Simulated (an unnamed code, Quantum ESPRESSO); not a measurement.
# SrO(001): dielectric constant from slabs in a field, part 2 of 7

Wanted: electronic and ionic screening from finite-field slabs, the first being SrO(001), 5 layers.

Quantum ESPRESSO 7.5; plane-wave DFT, PBE, GBRV ultrasoft pseudopotentials; geometry by the unnamed code with PAW datasets.

So far. Step 2 (Relaxation with the unnamed code, 5 layers): The relaxation lowers the energy by 4 meV an atom.

### Step 3. Self-consistent run, 5 layers: no field

The slab without a field is the reference for all differences.

Level of this step: plane-wave DFT, PBE, GBRV ultrasoft pseudopotentials (Quantum ESPRESSO 7.5).

Contents of n5.f0.in:

```
&control
  prefix = 'n5.f0'
  outdir = './out'
  pseudo_dir = './pseudo'
  calculation = 'scf'
  tprnfor = .true.
  tefield = .true.
  dipfield = .true.
/
&system
  ibrav = 0
  nat = 10
  ntyp = 2
  ecutwfc = 40
  ecutrho = 200
  occupations = 'fixed'
  edir = 3
  emaxpos = 0.97
  eopreg = 0.04
  eamp = 0.0
/
&electrons
  conv_thr = 1e-10
  mixing_beta = 0.5
  electron_maxstep = 120
/
ATOMIC_SPECIES
  Sr  87.6200  sr_pbe_v1.uspp.F.UPF
  O   15.9990  o_pbe_v1.2.uspp.F.UPF
CELL_PARAMETERS angstrom
  3.67695526220000 0.00000000000000 0.00000000000000
  0.00000000000000 3.67695526220000 0.00000000000000
  0.00000000000000 0.00000000000000 26.40000000000000
ATOMIC_POSITIONS crystal
  Sr  0.000000000000 0.000000000000 0.304703409101
  O   0.500000000000 0.500000000000 0.306844455462
  Sr  0.500000000000 0.500000000000 0.401541621985
  O   -0.000000000000 0.000000000000 0.400680111226
  Sr  -0.000000000000 -0.000000000000 0.499999998144
  O   0.500000000000 0.500000000000 0.500000000552
  Sr  0.500000000000 0.500000000000 0.598458381692
  O   0.000000000000 0.000000000000 0.599319885494
  Sr  -0.000000000000 0.000000000000 0.695296590385
  O   0.500000000000 0.500000000000 0.693155545960
K_POINTS automatic
  6 6 1 0 0 0
```

Command:

```
OMP_NUM_THREADS=1 mpirun -n 8 pw.x -nk 2 -in n5.f0.in > n5.f0.out
```

The program printed:

```text
Program PWSCF v.7.5 starts
[citation notice left out]

     Parallel version (MPI & OpenMP), running on       8 processor cores
     Number of MPI processes:                 8
     Threads/MPI process:                     1

     MPI processes distributed on     1 nodes
[...]
Current dimensions of program PWSCF are:
     Max number of different atomic species (ntypx) = 10
     Max number of k-points (npk) =  40000
     Max angular momentum in pseudopotentials (lmaxx) =  4
     Presently no symmetry can be used with electric field

     K-points division:     npool     =       2
     R & G space division:  proc/nbgrp/npool/nimage =       4
     Subspace diagonalization in iterative solution of the eigenvalue problem:
     a serial algorithm will be used

     Parallelization info
     --------------------
     sticks:   dense  smooth     PW     G-vecs:    dense   smooth      PW
     Min         191     151     45                28777    20549    3434
     Max         193     153     47                28783    20567    3449
     Sum         769     609    185               115121    82233   13767

     Using Slab Decomposition

     bravais-lattice index     =            0
     lattice parameter (alat)  =       6.9484  a.u.
     unit-cell volume          =    2408.6695 (a.u.)^3
     number of atoms/cell      =           10
     number of atomic types    =            2
     number of electrons       =        80.00
     number of Kohn-Sham states=           40
     kinetic-energy cutoff     =      40.0000  Ry
     charge density cutoff     =     200.0000  Ry
     scf convergence threshold =      1.0E-10
     mixing beta               =       0.5000
     number of iterations used =            8  plain     mixing
     Exchange-correlation= SLA  PW   PBE  PBE
                           (   1   4   3   4   0   0   0)

     celldm(1)=   6.948438  celldm(2)=   0.000000  celldm(3)=   0.000000
     celldm(4)=   0.000000  celldm(5)=   0.000000  celldm(6)=   0.000000

     crystal axes: (cart. coord. in units of alat)
               a(1) = (   1.000000   0.000000   0.000000 )
               a(2) = (   0.000000   1.000000   0.000000 )
               a(3) = (   0.000000   0.000000   7.179853 )

     reciprocal axes: (cart. coord. in units 2 pi/alat)
               b(1) = (  1.000000  0.000000  0.000000 )
               b(2) = (  0.000000  1.000000  0.000000 )
               b(3) = (  0.000000  0.000000  0.139279 )

     PseudoPot. # 1 for Sr read from file:
     ./pseudo/sr_pbe_v1.uspp.F.UPF
     Pseudo is Ultrasoft + core correction, Zval = 10.0
     Generated by new atomic code, or converted to UPF format
     Using radial grid of  883 points,  6 beta functions with:
                l(1) =   0
                l(2) =   0
                l(3) =   1
                l(4) =   1
                l(5) =   2
                l(6) =   2
     Q(r) pseudized with  6 coefficients,  rinner =    1.400   1.400   1.400
                                                       1.400   1.400

     PseudoPot. # 2 for O  read from file:
     ./pseudo/o_pbe_v1.2.uspp.F.UPF
     Pseudo is Ultrasoft + core correction, Zval =  6.0
     Generated by new atomic code, or converted to UPF format
     Using radial grid of  737 points,  5 beta functions with:
                l(1) =   0
                l(2) =   0
                l(3) =   1
                l(4) =   1
                l(5) =   2
     Q(r) pseudized with  8 coefficients,  rinner =    0.900   0.900   0.900
                                                       0.900   0.900

     atomic species   valence    mass     pseudopotential
     Sr               10.00    87.62000     Sr( 1.00)
     O                 6.00    15.99900     O ( 1.00)

     No symmetry found

   Cartesian axes

     site n.     atom                  positions (alat units)
         1        Sr     tau(   1) = (   0.0000000   0.0000000   2.1877258  )
         2        O      tau(   2) = (   0.5000000   0.5000000   2.2030982  )
         3        Sr     tau(   3) = (   0.5000000   0.5000000   2.8830100  )
         4        O      tau(   4) = (   0.0000000   0.0000000   2.8768245  )
         5        Sr     tau(   5) = (   0.0000000   0.0000000   3.5899267  )
         6        O      tau(   6) = (   0.5000000   0.5000000   3.5899267  )
         7        Sr     tau(   7) = (   0.5000000   0.5000000   4.2968435  )
         8        O      tau(   8) = (   0.0000000   0.0000000   4.3030290  )
         9        Sr     tau(   9) = (   0.0000000   0.0000000   4.9921276  )
        10        O      tau(  10) = (   0.5000000   0.5000000   4.9767553  )

     number of k points=    20
                       cart. coord. in units 2pi/alat
        k(    1) = (   0.0000000   0.0000000   0.0000000), wk =   0.0555556
        k(    2) = (   0.0000000   0.1666667   0.0000000), wk =   0.1111111
        k(    3) = (   0.0000000   0.3333333   0.0000000), wk =   0.1111111
        k(    4) = (   0.0000000  -0.5000000   0.0000000), wk =   0.0555556
        k(    5) = (   0.1666667   0.0000000   0.0000000), wk =   0.1111111
        k(    6) = (   0.1666667   0.1666667   0.0000000), wk =   0.1111111
        k(    7) = (   0.1666667   0.3333333   0.0000000), wk =   0.1111111
        k(    8) = (   0.1666667  -0.5000000   0.0000000), wk =   0.1111111
        k(    9) = (   0.1666667  -0.3333333   0.0000000), wk =   0.1111111
        k(   10) = (   0.1666667  -0.1666667   0.0000000), wk =   0.1111111
[...]
k(   20) = (  -0.5000000  -0.5000000   0.0000000), wk =   0.0555556

     Dense  grid:   115121 G-vectors     FFT dimensions: (  32,  32, 225)

     Smooth grid:    82233 G-vectors     FFT dimensions: (  27,  27, 216)

     Check: negative core charge=   -0.000002

     Initial potential from superposition of free atoms

     starting charge      79.8317, renormalised to      80.0000

     negative rho (up, down):  3.110E-01 0.000E+00

     Adding external electric field

     Computed dipole along edir(3) :
        Dipole                0.0000 Ry au,          0.0000 Debye
        Dipole field          0.0000 Ry au,

        Potential amp.       -0.0000 Ry
        Total length         47.8932 bohr

     Starting wfcs are   85 randomized atomic wfcs

     Self-consistent Calculation

     iteration #  1     ecut=    40.00 Ry     beta= 0.50
     Davidson diagonalization with overlap
[...]
estimated scf accuracy    <       0.00002895 Ry

     iteration # 11     ecut=    40.00 Ry     beta= 0.50
[...]
negative rho (up, down):  3.255E-01 0.000E+00

[...]
Dipole                0.0000 Ry au,          0.0000 Debye
[...]
total energy              =    -513.43926887 Ry
     estimated scf accuracy    <       0.00000188 Ry

     iteration # 12     ecut=    40.00 Ry     beta= 0.50
[...]
negative rho (up, down):  3.254E-01 0.000E+00

[...]
Dipole                0.0000 Ry au,          0.0000 Debye
[...]
total energy              =    -513.43926954 Ry
     estimated scf accuracy    <       0.00000051 Ry

     iteration # 13     ecut=    40.00 Ry     beta= 0.50
[...]
negative rho (up, down):  3.254E-01 0.000E+00

[...]
Dipole                0.0000 Ry au,          0.0000 Debye
[...]
total energy              =    -513.43926959 Ry
     estimated scf accuracy    <       0.00000003 Ry

     iteration # 14     ecut=    40.00 Ry     beta= 0.50
[...]
negative rho (up, down):  3.254E-01 0.000E+00

[...]
Dipole               -0.0000 Ry au,         -0.0000 Debye
[...]
total energy              =    -513.43926961 Ry
     estimated scf accuracy    <       0.00000001 Ry

     iteration # 15     ecut=    40.00 Ry     beta= 0.50
[...]
negative rho (up, down):  3.254E-01 0.000E+00

[...]
Dipole                0.0000 Ry au,          0.0000 Debye
[...]
total energy              =    -513.43926961 Ry
     estimated scf accuracy    <          2.8E-09 Ry

     iteration # 16     ecut=    40.00 Ry     beta= 0.50
[...]
negative rho (up, down):  3.254E-01 0.000E+00

[...]
Dipole               -0.0000 Ry au,         -0.0000 Debye
[...]
total energy              =    -513.43926961 Ry
     estimated scf accuracy    <          2.2E-09 Ry

     iteration # 17     ecut=    40.00 Ry     beta= 0.50
[...]
negative rho (up, down):  3.254E-01 0.000E+00

[...]
Dipole                0.0000 Ry au,          0.0000 Debye
[...]
total energy              =    -513.43926961 Ry
     estimated scf accuracy    <          3.0E-10 Ry

     iteration # 18     ecut=    40.00 Ry     beta= 0.50
[...]
negative rho (up, down):  3.254E-01 0.000E+00

[...]
Dipole                0.0000 Ry au,          0.0000 Debye
[...]
End of self-consistent calculation

          k = 0.0000 0.0000 0.0000 ( 10189 PWs)   bands (ev):

   -30.8688 -30.8687 -30.6112 -30.3378 -30.3272 -13.8907 -13.8172 -13.6029
   -13.4479 -12.9291 -12.8898 -12.7040 -12.7040 -12.7007 -12.7007 -12.5490
   -12.5490 -12.5012 -12.2573 -12.2573 -12.2119 -12.2119 -12.0769 -11.8118
   -11.6096   0.7511   0.8063   1.2278   1.4199   1.7104   1.7104   1.7172
     1.7172   1.7207   1.7645   1.7645   2.0267   2.0267   2.0364   2.0364

          k = 0.0000 0.1667 0.0000 ( 10232 PWs)   bands (ev):

   -30.8583 -30.8583 -30.5986 -30.3282 -30.3203 -14.0738 -14.0176 -13.8543
   -13.7086 -13.5161 -13.0595 -12.7943 -12.6778 -12.6758 -12.5516 -12.5197
   -12.4441 -12.3243 -12.2392 -12.2032 -12.0782 -11.7920 -11.7563 -11.6032
   -11.4609   0.6358   0.6855   1.1367   1.1767   1.2975   1.3425   1.4681
     1.4733   1.4735   1.5159   1.5231   1.5820   1.7494   1.7723   1.7801

          k = 0.0000 0.3333 0.0000 ( 10260 PWs)   bands (ev):

   -30.8373 -30.8372 -30.5727 -30.3090 -30.3067 -14.4034 -14.3885 -14.2334
   -14.1486 -14.0416 -13.0232 -12.8809 -12.6254 -12.6251 -12.5345 -12.4554
   -12.3513 -12.3483 -12.2028 -12.1897 -11.5708 -11.3683 -11.3543 -11.2565
   -11.1769   0.1806   0.2038   0.4670   0.6187   0.6818   1.0034   1.0132
     1.0191   1.0292   1.0736   1.2517   1.3187   1.3251   1.4185   1.6221

          k = 0.0000-0.5000 0.0000 ( 10294 PWs)   bands (ev):

   -30.8267 -30.8267 -30.5596 -30.3001 -30.2993 -14.5522 -14.5520 -14.3959
   -14.3303 -14.2392 -12.9816 -12.8812 -12.5993 -12.5993 -12.4662 -12.4360
   -12.4193 -12.3260 -12.1860 -12.1845 -11.3724 -11.2159 -11.1765 -11.1216
   -11.0444  -0.0961  -0.0829   0.1473   0.3173   0.3797   0.8131   0.8246
     0.8702   0.9225   0.9326   1.1126   1.1189   1.2078   1.3760   1.5611

          k = 0.1667 0.0000 0.0000 ( 10232 PWs)   bands (ev):

   -30.8583 -30.8583 -30.5986 -30.3282 -30.3203 -14.0738 -14.0176 -13.8543
   -13.7086 -13.5161 -13.0595 -12.7943 -12.6778 -12.6758 -12.5516 -12.5197
   -12.4441 -12.3243 -12.2392 -12.2032 -12.0782 -11.7920 -11.7563 -11.6032
   -11.4609   0.6358   0.6855   1.1367   1.1767   1.2975   1.3425   1.4681
     1.4733   1.4735   1.5159   1.5231   1.5820   1.7494   1.7723   1.7801

          k = 0.1667 0.1667 0.0000 ( 10264 PWs)   bands (ev):

   -30.8483 -30.8483 -30.5867 -30.3188 -30.3129 -14.1482 -14.0952 -13.9482
   -13.8028 -13.6383 -13.0457 -12.8199 -12.8138 -12.8096 -12.6698 -12.4993
   -12.3639 -12.3612 -12.3069 -12.3058 -11.8472 -11.6230 -11.5956 -11.4799
   -11.3668   0.5168   0.5529   0.8321   0.9633   1.0077   1.1123   1.1913
     1.3260   1.4688   1.4900   1.5225   1.6024   1.7057   1.8515   1.8763

[...]
highest occupied level (ev):     2.0364

!    total energy              =    -513.43926961 Ry
     estimated scf accuracy    <          5.2E-12 Ry

     The total energy is the sum of the following terms:
     one-electron contribution =   -3822.59430648 Ry
     hartree contribution      =    1936.43512292 Ry
     xc contribution           =    -128.46252753 Ry
     ewald contribution        =    1501.18244148 Ry
     electric field correction =       0.00000000 Ry

     convergence has been achieved in  18 iterations

     negative rho (up, down):  3.254E-01 0.000E+00

     Forces acting on atoms (cartesian axes, Ry/au):

     atom    1 type  1   force =     0.00000001    0.00000001   -0.00009007
     atom    2 type  2   force =     0.00000000    0.00000000   -0.00017146
     atom    3 type  1   force =    -0.00000001    0.00000001    0.00002858
     atom    4 type  2   force =    -0.00000000    0.00000000    0.00003307
     atom    5 type  1   force =    -0.00000004   -0.00000003    0.00000008
     atom    6 type  2   force =     0.00000001   -0.00000001    0.00000002
     atom    7 type  1   force =     0.00000001   -0.00000000   -0.00002866
     atom    8 type  2   force =     0.00000000    0.00000001   -0.00003310
     atom    9 type  1   force =     0.00000001    0.00000001    0.00009014
     atom   10 type  2   force =     0.00000001   -0.00000000    0.00017140

     Total force =     0.000281     Total SCF correction =     0.000009

[...]
=------------------------------------------------------------------------------=
   JOB DONE.
=------------------------------------------------------------------------------=
```

This step gave:

| Quantity | Value |
| --- | --- |
| free energy | -6985.6971 eV |
| dipole along the normal | 0 e·Å |
| valence top, on the run's zero | 2.036 eV |

The run needed 18 iterations to bring the estimated error under 1e-10 Ry.

### Step 4. Electrostatic potential, 5 layers

The vacuum level is read from the electrostatic potential (plot_num = 11), averaged over planes.

Contents of n5.f0.pot.in:

```
&inputpp
  prefix = 'n5.f0'
  outdir = './out'
  filplot = 'n5.f0.pot.dat'
  plot_num = 11
/
```

Command:

```
OMP_NUM_THREADS=1 mpirun -n 8 pp.x -in n5.f0.pot.in > n5.f0.pot.out
```

The program printed:

```text
[banner, memory and clock lines left out]
Program POST-PROC v.7.5 starts

          URL

     ./out/n5.f0.save/

     IMPORTANT: XC functional enforced from input :
     Exchange-correlation= PBE
                           (   1   4   3   4   0   0   0)
     Any further DFT definition will be discarded
     Please, verify this is what you really want

     Check: negative core charge=   -0.000002

     negative rho (up, down):  3.254E-01 0.000E+00

     Adding external electric field

     Computed dipole along edir(3) :
        Dipole                0.0000 Ry au,          0.0000 Debye
        Dipole field          0.0000 Ry au,

        Potential amp.       -0.0000 Ry
        Total length         47.8932 bohr

     Calling punch_plot, plot_num =  11

     Adding external electric field

     Computed dipole along edir(3) :
        Dipole                0.0000 Ry au,          0.0000 Debye
        Dipole field          0.0000 Ry au,

        Potential amp.       -0.0000 Ry
        Total length         47.8932 bohr

     Writing data to file  n5.f0.pot.dat
     Message from routine chdens:
     namelist plot not found or invalid, exiting
```

Numbers from this step:

| Quantity | Value |
| --- | --- |
| slope of the potential above | 3.33e-4 eV/Å |
| upper vacuum line continued to the top atoms, over the valence top | 3.602 eV |
| slope of the potential below | -2.51e-4 eV/Å |
| lower vacuum line continued to the bottom atoms, over the valence top | 3.603 eV |
| vacuum level at the upper face over the valence top of the mesh | 3.604 eV |
| vacuum level at the lower face over the valence top of the mesh | 3.604 eV |

The potential energy, planar mean oscillates, so the rows of the table below give means over windows of 2.58 Å about each position, cut where the curve ends. Its maxima inside the range that stand out by 2 % of the span (Å: eV): 9.3: 1.99, 11.9: 1.86, 14.5: 1.86, 17.1: 1.99. Its minima: 8.1: -19.1, 10.6: -19.1, 13.3: -19.1, 15.8: -19.1, 18.3: -19.1.

Electrostatic potential energy of an electron, with the sawtooth; zero at the highest filled level of the SCF mesh. Potential energy, planar mean against z; means over each step:

```
z (Å)  potential energy, planar mean (eV)
 1.29                                3.60
 3.87                                3.60
 6.45                                1.34
 9.03                               -5.98
11.61                               -5.69
14.19                               -5.72
16.77                               -5.98
19.35                               -3.43
21.93                                3.59
24.51                                3.60
```

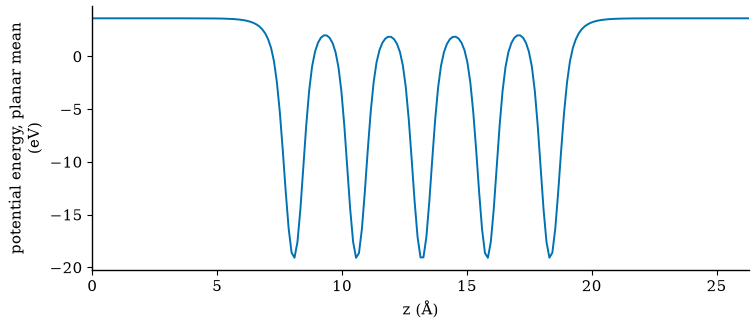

Potential energy, planar mean, plotted against z.

The vacuum is flat to 0.3 meV/Å, so its level is well defined. Inside the slab the curve depends on the local part of the pseudopotentials; only the vacuum level has a meaning of its own.

(Continued in part 3 of 7.)

[Logs are printed without paths, hosts, clocks, repeated set-up lines and the standing remarks that a program may print on its own settings, such as how far it seeks lower states.]

[Hosts, paths, dates, database ids (printed as entryN), source tags and the programs' standing remarks are cut or masked in the printed files.]

[Maps of the electrostatic potential energy from the unnamed code leave out the sawtooth potential of an applied field or a dipole correction, so their vacuum need not be flat; planar profiles and work functions include it.]
